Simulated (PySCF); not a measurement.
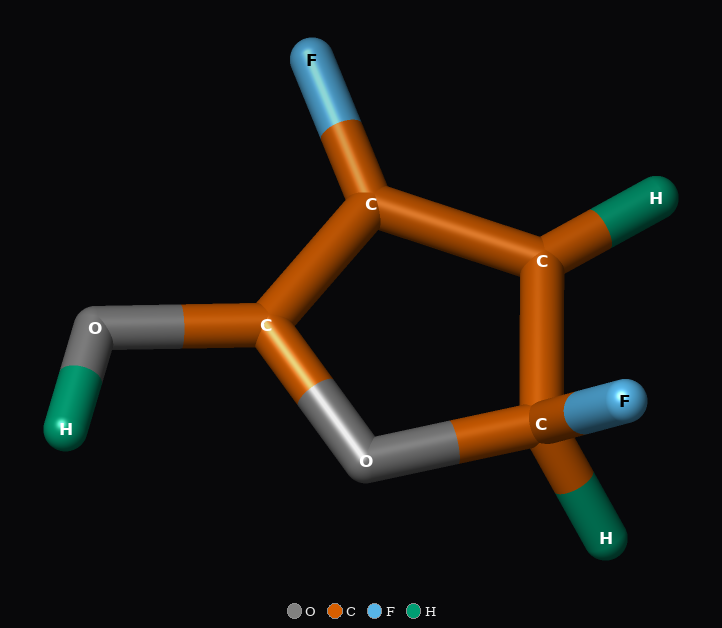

Charge 0, doublet. Computed geometry: GFN2-xTB optimisation. No frequency run is at hand to confirm it as a minimum. Properties computed with UKS B3LYP, pcH-1 on C F H O, non-relativistic (PySCF 2.14.0).

Predict the main results.

The species is C4H3F2O2 (`OC1=C(F)[CH][C@@H](F)O1`).
- ⟨S²⟩ of the determinant: 0.764
- isotropic g value: 2.00275

The PySCF run behind this (11 atoms in its input) took 29 s of wall time on one thread of Intel Xeon 6975P-C, with a peak memory of 0.89 GiB. The host was shared with other jobs.
